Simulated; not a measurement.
Input

```
crystal:
  periodic: [false, false, false]
  atoms:
    - {symbol: Ga, position_ang: [-0.309123, -0.377788, -0.285341]}
    - {symbol: C, position_ang: [1.387386, -1.162362, 0.378000]}
    - {symbol: C, position_ang: [-0.391030, 0.363556, -2.115133]}
    - {symbol: C, position_ang: [-1.954150, -0.555368, 0.794825]}
    - {symbol: O, position_ang: [0.399028, 1.931304, 0.824444]}
    - {symbol: C, position_ang: [1.406031, 2.023625, 1.394693]}
    - {symbol: O, position_ang: [2.403538, 2.124904, 1.962666]}
    - {symbol: H, position_ang: [2.269398, -0.670694, -0.040376]}
    - {symbol: H, position_ang: [1.438667, -2.213044, 0.073498]}
    - {symbol: H, position_ang: [1.458815, -1.147563, 1.468594]}
    - {symbol: H, position_ang: [-1.111115, 1.182076, -2.182744]}
    - {symbol: H, position_ang: [0.581710, 0.723243, -2.457107]}
    - {symbol: H, position_ang: [-0.717302, -0.413259, -2.814526]}
    - {symbol: H, position_ang: [-2.497842, -1.457302, 0.494976]}
    - {symbol: H, position_ang: [-1.738305, -0.643536, 1.861664]}
    - {symbol: H, position_ang: [-2.625807, 0.292305, 0.641867]}
basis:
  gaussian: {orbitals: def2-TZVPP}
hamiltonian: {xc: pbe0, dispersion: d4}
output: {orbitals: {seedname: orbitals}}
```

Launched as:

```sh
dft run in.yaml --threads 4 --pin off --events-out ev --progress --plain --max-ram 66560MiB --backend cuda --devices 0, --max-vram 37GiB
```

The reactant side of a reaction path; geometry: PBE0-D4/def2-TZVP.

The calculation used an electronic-structure code, RKS PBE0-D4/def2-TZVPP.

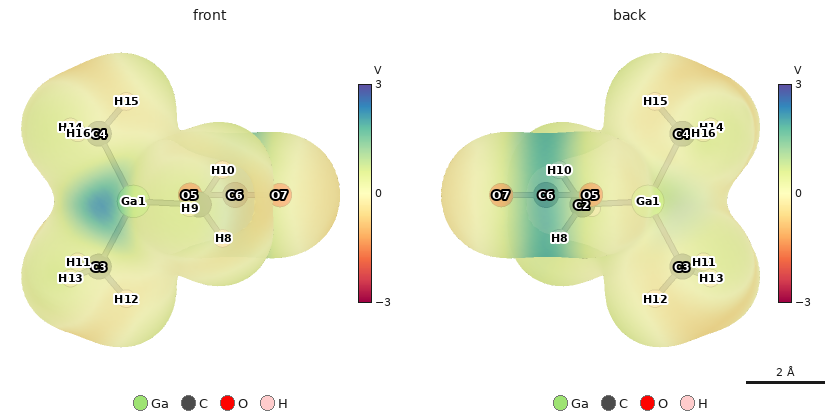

C3H9Ga···CO2. The electrostatic potential painted on the density surface at 0.002 e/bohr³, seen from the front and from behind; the colour scale runs from red (negative) to blue (positive).

**Where is the surface potential most negative and most positive?**

The most negative region (about −0.5 V) lies over C3 and C4, the most positive (about +2.1 V) over Ga1.

Run time: the PBE0-D4/def2-TZVPP run behind this (16 atoms in its input) took 5.5 s of wall time on one NVIDIA H100 GPU, with 4 threads of AMD EPYC 7R13. The host and GPU were shared, and the program was a development build.
